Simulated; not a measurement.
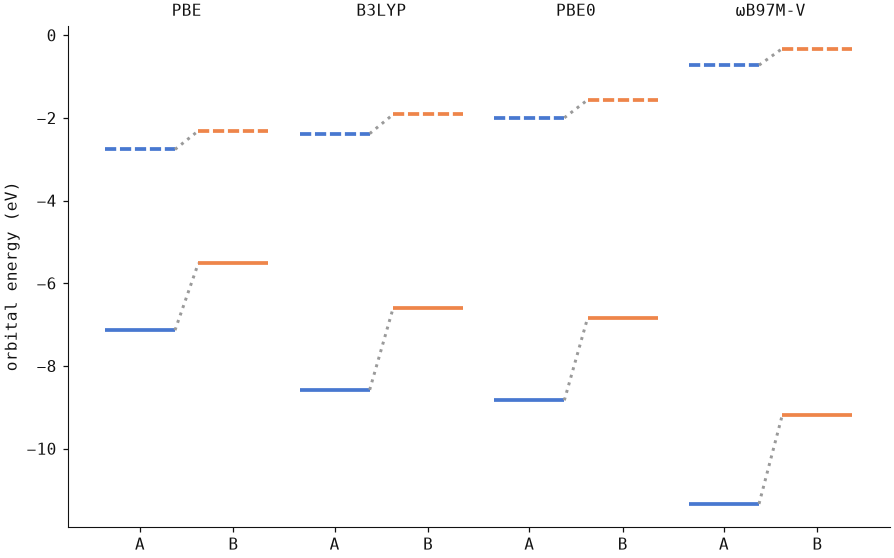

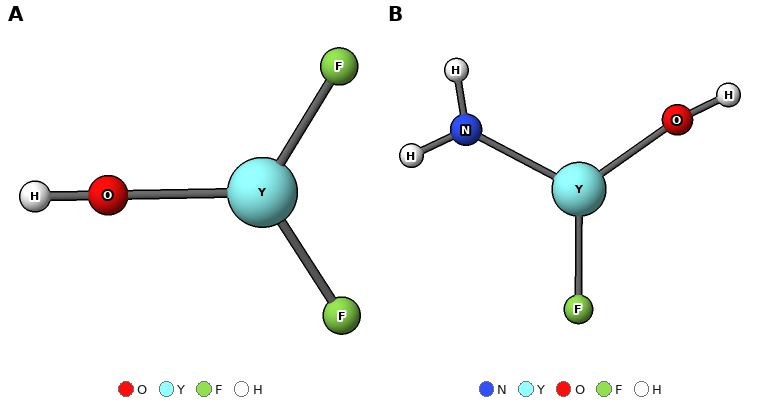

One change: A, YHOF₂ (SMILES [OH][Y]([F])[F]), becomes B, YNH₃OF (SMILES [NH2][Y]([OH])[F]). F on Y is replaced by NH₂. HOMO (solid) and LUMO (dashed) computed in def2-TZVPP at PBE0-D4/def2-TZVP geometries, both minima by their frequencies, gas phase.

What does the change do to HOMO and LUMO?

PBE: the HOMO rises by 1.62 eV, the LUMO rises by 0.45 eV, and the separation goes from 4.37 to 3.20 eV. B3LYP: the HOMO rises by 1.97 eV, the LUMO rises by 0.46 eV, and the separation goes from 6.20 to 4.69 eV. PBE0: the HOMO rises by 2.00 eV, the LUMO rises by 0.44 eV, and the separation goes from 6.83 to 5.27 eV. ωB97M-V: the HOMO rises by 2.16 eV, the LUMO rises by 0.40 eV, and the separation goes from 10.61 to 8.86 eV.

Do the functionals agree on the effect?

They agree on the direction for both levels; the HOMO shift lies between 1.62 and 2.16 eV and the LUMO shift between 0.40 and 0.46 eV, while the separations themselves differ by up to 6.2 eV between functionals.

Note: core potentials past krypton.
